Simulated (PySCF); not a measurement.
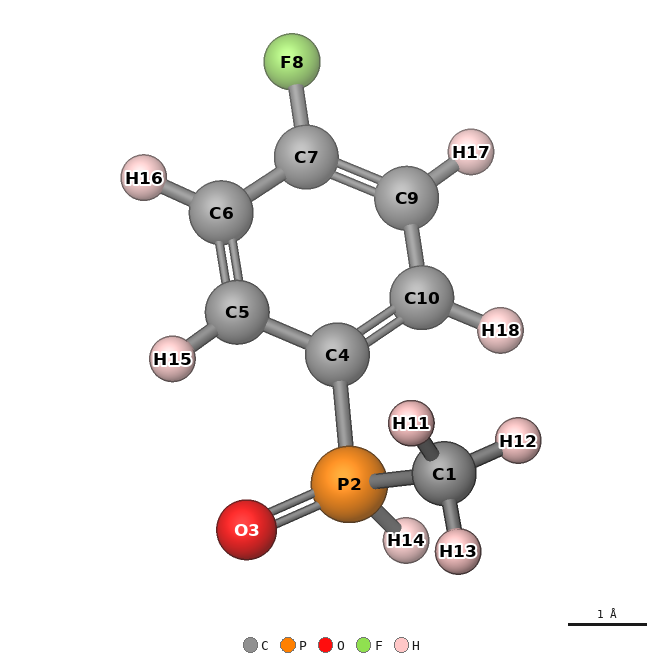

Orthographic view. Atoms fade into the background with distance from the viewer. Computed geometry: PBE0-D3(BJ)/def2-SVP optimisation. No frequency run is at hand to confirm it as a minimum.

Write a MOL file (V2000) with the atoms in numerical order, bonds sorted by atom number with the orders drawn, and coordinates in the frame of the picture: x right, y up, z towards the viewer, origin at the mean position.

```
C7H8FOP
                    3D

 18 18  0  0  0  0  0  0  0  0999 V2000
    1.1800   -1.7600    1.8400 C   0  0  0  0  0  0  0  0  0  0  0  0
   -0.0400   -1.9000    0.5000 P   0  0  1  0  0  5  0  0  0  0  0  0
   -1.3600   -2.4800    0.8900 O   0  0  0  0  0  0  0  0  0  0  0  0
   -0.1900   -0.2400   -0.2100 C   0  0  0  0  0  0  0  0  0  0  0  0
   -1.4800    0.3100   -0.2500 C   0  0  0  0  0  0  0  0  0  0  0  0
   -1.6900    1.5900   -0.7600 C   0  0  0  0  0  0  0  0  0  0  0  0
   -0.5900    2.3000   -1.2400 C   0  0  0  0  0  0  0  0  0  0  0  0
   -0.7800    3.5300   -1.7200 F   0  0  0  0  0  0  0  0  0  0  0  0
    0.7000    1.7700   -1.2200 C   0  0  0  0  0  0  0  0  0  0  0  0
    0.8900    0.5000   -0.7000 C   0  0  0  0  0  0  0  0  0  0  0  0
    0.7600   -1.1100    2.6200 H   0  0  0  0  0  0  0  0  0  0  0  0
    2.1300   -1.3400    1.4800 H   0  0  0  0  0  0  0  0  0  0  0  0
    1.3600   -2.7600    2.2600 H   0  0  0  0  0  0  0  0  0  0  0  0
    0.6900   -2.6200   -0.5000 H   0  0  0  0  0  0  0  0  0  0  0  0
   -2.3100   -0.2900    0.1300 H   0  0  0  0  0  0  0  0  0  0  0  0
   -2.6800    2.0400   -0.8000 H   0  0  0  0  0  0  0  0  0  0  0  0
    1.5200    2.3700   -1.6200 H   0  0  0  0  0  0  0  0  0  0  0  0
    1.9000    0.0800   -0.6900 H   0  0  0  0  0  0  0  0  0  0  0  0
  1  2  1  0
  1 11  1  0
  1 12  1  0
  1 13  1  0
  2  3  2  0
  2  4  1  0
  2 14  1  0
  4  5  1  0
  4 10  2  0
  5  6  2  0
  5 15  1  0
  6  7  1  0
  6 16  1  0
  7  8  1  0
  7  9  2  0
  9 10  1  0
  9 17  1  0
 10 18  1  0
M  END
```

Cost: the PBE0-D3(BJ)/def2-SVP geometry optimisation behind this (18 atoms in its input) needed 3 min (wall time) on one thread of Arm Neoverse V1, with a peak memory of 0.87 GiB. The host was shared with other jobs, which can slow a run.
